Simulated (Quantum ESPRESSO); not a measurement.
# Band structure of Zr₂CO₂

A single layer of Zr₂CO₂ with a hexagonal cell, 4.6 Å from its lowest to its highest nuclei; a = 3.307 Å in the plane. The plot shows bands computed with PBE in Quantum ESPRESSO (a plane-wave cutoff of 1007 eV). Dots are the computed points. Zero is the top of the valence band.

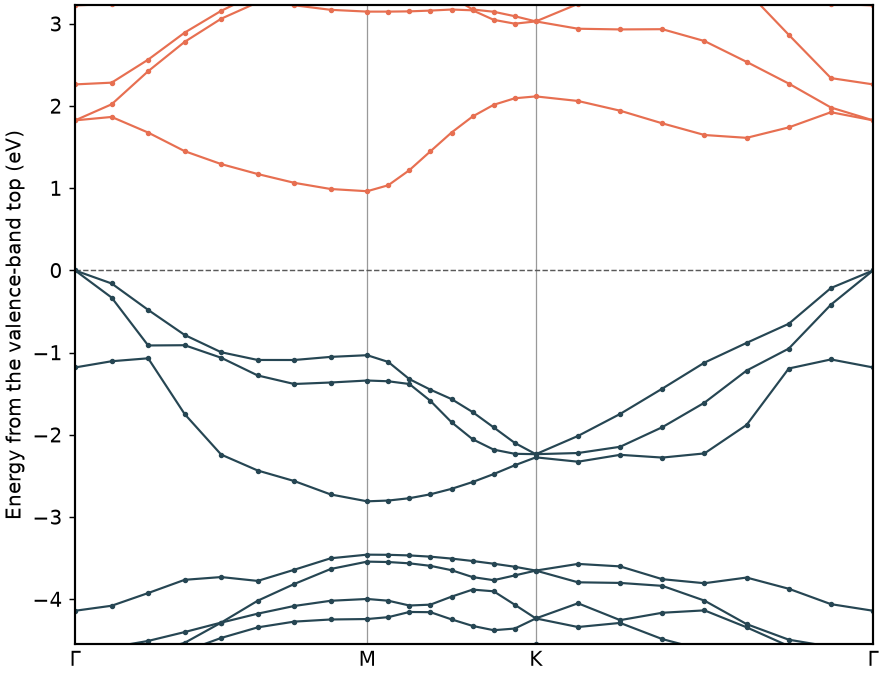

On the lines shown, the highest filled state is at Γ, the lowest empty one at M. The gap between them is 0.96 eV and indirect; the smallest vertical gap is 1.83 eV, at Γ. The top valence bands (3 of them) reach down to −2.8 eV. PBE as a rule gives too small a gap, so the measured one is probably larger.

| point | highest filled (eV) | lowest empty (eV) | difference (eV) |
| --- | --- | --- | --- |
| Γ | 0.00 | 1.83 | 1.83 |
| M | −1.03 | 0.96 | 2.00 |
| K | −2.24 | 2.12 | 4.35 |

Wall times in the study that this comes from, which may hold more runs than are used here (Quantum ESPRESSO's pw.x, PBE, Zr2CO2, 5 atoms, cutoff 74 Ry), all on 8 MPI ranks of Arm Neoverse V1, shared host:

| run | k-mesh | wall time |
| --- | --- | --- |
| SCF | 12×12×1 | 26 s |
| bands at fixed density | – | 7.1 s |

Each time is that of one step. Some steps read the files of earlier runs, which need not all be listed here.

[This study's Quantum ESPRESSO runs used version 7.5.]
